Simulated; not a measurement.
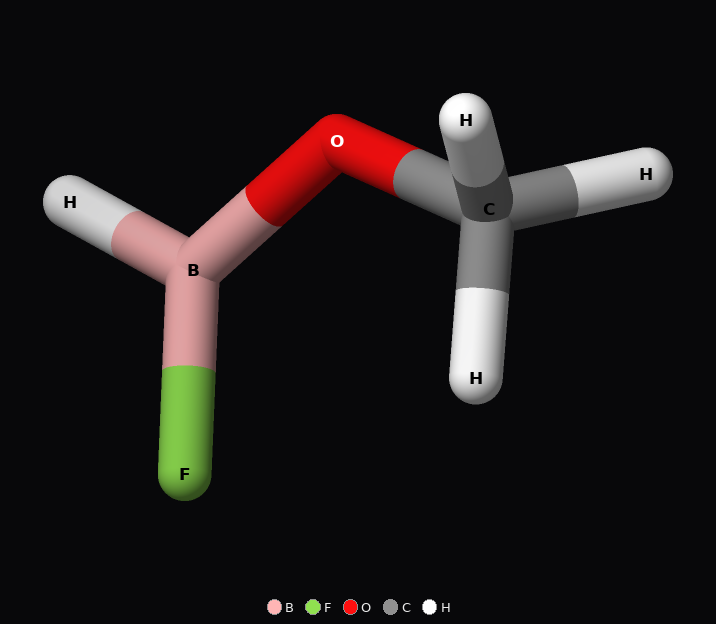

A stick model of a molecule.

The geometry was computed by an optimisation with PBE0-D4/def2-TZVP.

What is the molecular formula?

CH₄BFO, 8 atoms: 1 carbon, 4 hydrogen, 1 boron, 1 fluorine and 1 oxygen.

Count the bonded pairs by element.

3 C–H, 1 B–F, 1 C–O, 1 B–O, 1 B–H. Sticks follow a distance rule.

The PBE0-D4/def2-TZVP run behind this (8 atoms in its input) took 42 s of wall time on 2 threads (processor not recorded). The program was a development build.
